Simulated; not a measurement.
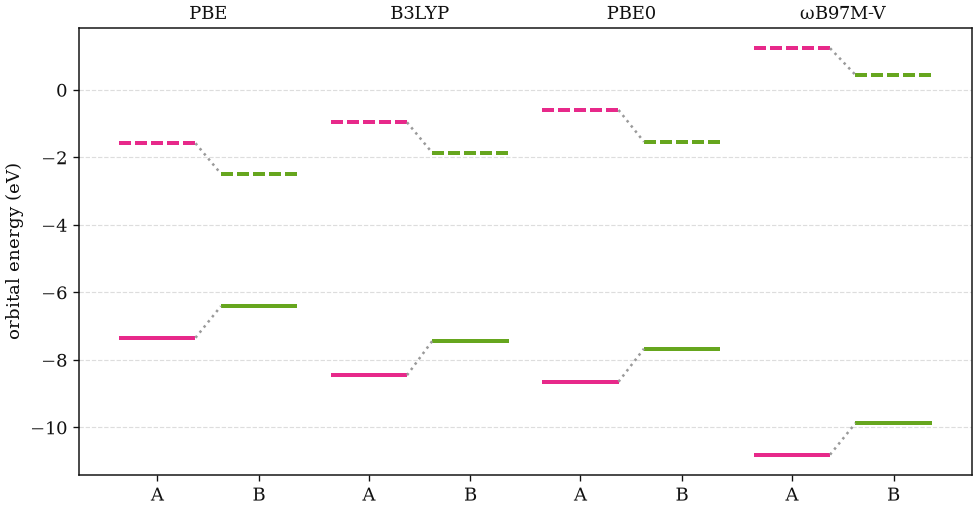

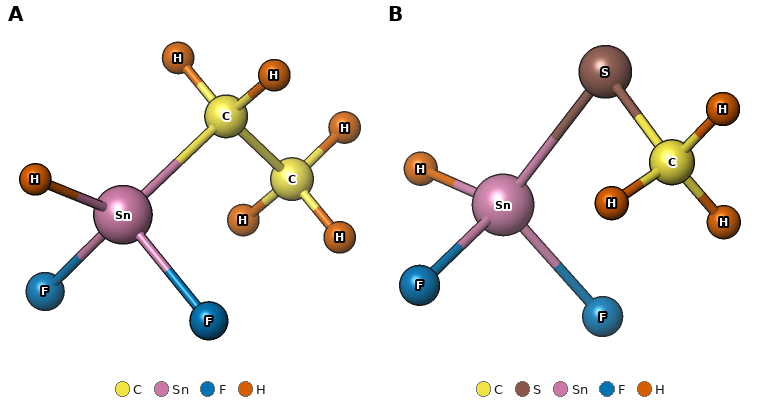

One change: A, C₂H₆F₂Sn (SMILES C[CH2][SnH]([F])[F]), becomes B, CH₄F₂SSn (SMILES C[S][SnH]([F])[F]). C₂H₅ on Sn is replaced by CH₃S (bound through S). HOMO (solid) and LUMO (dashed) computed in def2-TZVPP at PBE0-D4/def2-TZVP geometries, both minima by their frequencies, gas phase. Empty levels above zero depend strongly on the basis.

**What does the change do to HOMO and LUMO?**

PBE: the HOMO rises by 0.94 eV, the LUMO falls by 0.90 eV, and the separation goes from 5.76 to 3.93 eV. B3LYP: the HOMO rises by 1.02 eV, the LUMO falls by 0.91 eV, and the separation goes from 7.49 to 5.56 eV. PBE0: the HOMO rises by 0.98 eV, the LUMO falls by 0.94 eV, and the separation goes from 8.05 to 6.13 eV. ωB97M-V: the HOMO rises by 0.93 eV, the LUMO falls by 0.79 eV, and the separation goes from 12.04 to 10.32 eV.

**Do the functionals agree on the effect?**

They agree on the direction for both levels; the HOMO shift lies between 0.93 and 1.02 eV and the LUMO shift between −0.94 and −0.79 eV, while the separations themselves differ by up to 6.4 eV between functionals.

Note: core potentials past krypton; spin-orbit coupling is left out, and with Sn it can shift these values; one conformer of each flexible molecule.
